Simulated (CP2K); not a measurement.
# BH3O2 (SMILES OBO) at PM6

What is the energy change on altering one bond length of BH3O2 at PM6? 

The calculation is run with CP2K 2026.2.

1 further run of the same task is left out (set aside as unsound or not needed).

## 1. The system as given

The species is BH3O2 (6 atoms), meant as a singlet with charge 0. SMILES: `OBO`. The coordinates come from a PBE0-D4/def2-TZVP relaxation. This is one conformer, not always the lowest.

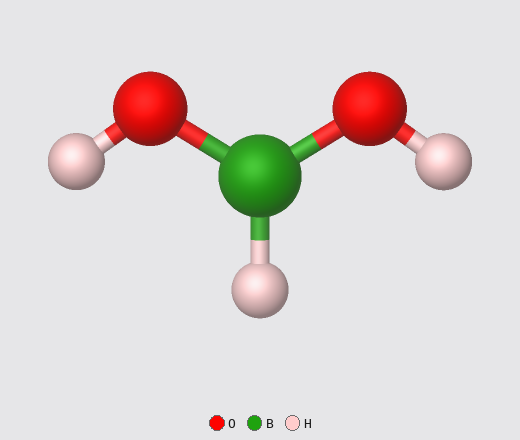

Viewed from a chosen angle; oxygen red, boron green, hydrogen pink.

## 2. A single-point energy at PM6

The input, mol.inp:

```
&GLOBAL
    PROJECT_NAME mol
    RUN_TYPE ENERGY
    PRINT_LEVEL MEDIUM
&END
&FORCE_EVAL
    METHOD Quickstep
    &DFT
        &QS
            METHOD PM6
            EPS_DEFAULT 1.0E-10
            &SE
                &COULOMB
                    CUTOFF [angstrom] 50
                    RC_RANGE [angstrom] 0
                &END
                &EXCHANGE
                    CUTOFF [angstrom] 50
                    RC_RANGE [angstrom] 0
                &END
            &END
        &END
        &POISSON
            PERIODIC NONE
            POISSON_SOLVER ANALYTIC
        &END
        &SCF
            SCF_GUESS ATOMIC
            EPS_SCF 1.0E-06
            MAX_SCF 30
            &OT
                MINIMIZER CG
                PRECONDITIONER FULL_ALL
            &END
            &OUTER_SCF
                EPS_SCF 1.0E-06
                MAX_SCF 10
            &END
        &END
        &PRINT
            &MOMENTS
                PERIODIC F
                REFERENCE COM
                MAX_MOMENT 1
            &END
            &MO_CUBES
                NLUMO 5
                NHOMO -1
                WRITE_CUBE F
            &END
            &HIRSHFELD OFF
            &END
        &END
    &END
    &SUBSYS
        &CELL
            ABC 18.9 17.1 18.4
            PERIODIC NONE
        &END
        &COORD
            O      8.298550     8.004950     8.907100
            B      9.524250     8.557550     9.086000
            O     10.055350     8.475650    10.331400
            H      7.980050     8.095950     8.008300
            H     10.112550     9.095050     8.182800
            H     10.919950     8.883550    10.391700
        &END
    &END
&END
```

Started as:

```sh
OMP_NUM_THREADS=1 cp2k.psmp mol.inp > mol.out
```

Output:

```text
CP2K| version string:                                       CP2K version 2026.2
[...]
 GLOBAL| Method name                                                        CP2K
[...]
 GLOBAL| Run type                                                         ENERGY
[...]
                             - Atoms:                                          6
[...]
                             - Spherical basis functions:                     15
[...]
 Number of electrons:                                                         18
[...]
     1 OT CG       0.15E+00    0.0     0.52363355       -21.3374017223 -2.13E+01
[...]
     3 OT CG       0.39E+00    0.0     0.00000073       -25.0457371925 -3.20E-10
  *** SCF run converged in     3 steps ***
  Core-core repulsion energy [eV]:                            797.05367514959016
  Core Hamiltonian energy [eV]:                             -1145.75111553094098
  Two-electron integral energy [eV]:                         -665.66345666904022
  Electronic energy [eV]:                                   -1478.58284386546097
  Total energy [eV]:                                         -681.52916871587092
  Atomic reference energy [eV]:                               675.36001657880558
  Heat of formation [kcal/mol]:                              -142.26403921060924
[...]
 SE_DIPOLE| Moment [Debye]         -1.42246425      -1.29950578       2.18438761
 SE_DIPOLE| Derivative [a.u.]       0.00000000       0.00000000       0.00000000
 *** WARNING in qs_scf_post_se.F:140 :: Printing of MO cube files not ***
 *** implemented for Semi-Empirical method.                           ***
 ENERGY| Total FORCE_EVAL ( QS ) energy [hartree]            -25.045737192511936
[...]
```

Wall time 0.58 s (1 thread of Arm Neoverse V1, shared host).

## 3. The distorted shape, same level

The input, gas.inp:

```
&global
    project gas
    run_type ENERGY
    print_level MEDIUM
&end global

&force_eval
    method QUICKSTEP
    &dft
        charge 0
        multiplicity 1
        # Quickstep
        &qs
            method PM6
            eps_default 1.0E-10
            &se
                &coulomb
                    cutoff [angstrom] 50
                    rc_range [angstrom] 0
                &end coulomb
                &exchange
                    cutoff [angstrom] 50
                    rc_range [angstrom] 0
                &end exchange
            &end se
        &end qs
        &poisson
            periodic NONE
            poisson_solver ANALYTIC
        &end poisson
        &scf
            scf_guess ATOMIC
            eps_scf 1.0E-06
            max_scf 30
            &ot ON
                minimizer CG
                preconditioner FULL_ALL
            &end ot
            &outer_scf
                eps_scf 1.0E-06
                max_scf 10
            &end outer_scf
        &end scf
        # extra output
        &print
            &moments
                periodic F
                reference COM
                max_moment 1
            &end moments
            &mo_cubes
                nlumo 5
                nhomo -1
                write_cube F
            &end mo_cubes
            &hirshfeld OFF
            &end hirshfeld
        &end print
    &end dft
    &subsys
        &cell
            abc [angstrom] 19.3 17.3 18.4
            periodic NONE
        &end cell
        &coord
            O      8.314680     8.022054     8.880263
            B      9.908120     8.740446     9.112837
            O     10.439220     8.658546    10.358237
            H      7.996180     8.113053     7.981463
            H     10.496420     9.277946     8.209637
            H     11.303820     9.066446    10.418537
        &end coord
    &end subsys
&end force_eval
```

Started as:

```sh
OMP_NUM_THREADS=1 cp2k.psmp gas.inp > gas.out
```

Output:

```text
CP2K| version string:                                       CP2K version 2026.2
[...]
 GLOBAL| Method name                                                        CP2K
[...]
 GLOBAL| Run type                                                         ENERGY
[...]
                             - Atoms:                                          6
[...]
                             - Spherical basis functions:                     15
[...]
 Number of electrons:                                                         18
[...]
     1 OT CG       0.15E+00    0.0     0.47228274       -21.6464774609 -2.16E+01
[...]
     4 OT CG       0.37E+00    0.0     0.00000021       -24.9856494062 -4.75E-11
  *** SCF run converged in     4 steps ***
  Core-core repulsion energy [eV]:                            741.99468347418849
  Core Hamiltonian energy [eV]:                             -1147.50785652014474
  Two-electron integral energy [eV]:                         -548.76184770562475
  Electronic energy [eV]:                                   -1421.88878037295717
  Total energy [eV]:                                         -679.89409689876857
  Atomic reference energy [eV]:                               675.36001657880558
  Heat of formation [kcal/mol]:                              -104.55838437631940
[...]
 SE_DIPOLE| Moment [Debye]         -3.40562178      -2.11640841       1.61446960
 SE_DIPOLE| Derivative [a.u.]       0.00000000       0.00000000       0.00000000
 *** WARNING in qs_scf_post_se.F:140 :: Printing of MO cube files not ***
 *** implemented for Semi-Empirical method.                           ***
 ENERGY| Total FORCE_EVAL ( QS ) energy [hartree]            -24.985649406248601
[...]
```

It took 0.6 s on 1 thread of Arm Neoverse V1, shared host.

## 4. Summary of results

Level: PM6.

| quantity | value |
| --- | --- |
| first shape: total energy | -25.04574 Eh |
| first shape: dipole moment | 2.91 D |
| first shape: heat of formation | -142.3 kcal/mol |
| distorted shape: total energy | -24.98565 Eh |
| distorted shape: dipole moment | 4.32 D |
| distorted shape: heat of formation | -104.6 kcal/mol |
| energy change with the O1–B2 bond stretched from 1.356 to 1.763 Å | 1.635 eV |

With the O1–B2 bond stretched from 1.356 to 1.763 Å the energy rises by 1.64 eV (38 kcal/mol). The first shape isn't relaxed at this level, so the change isn't measured from a minimum.
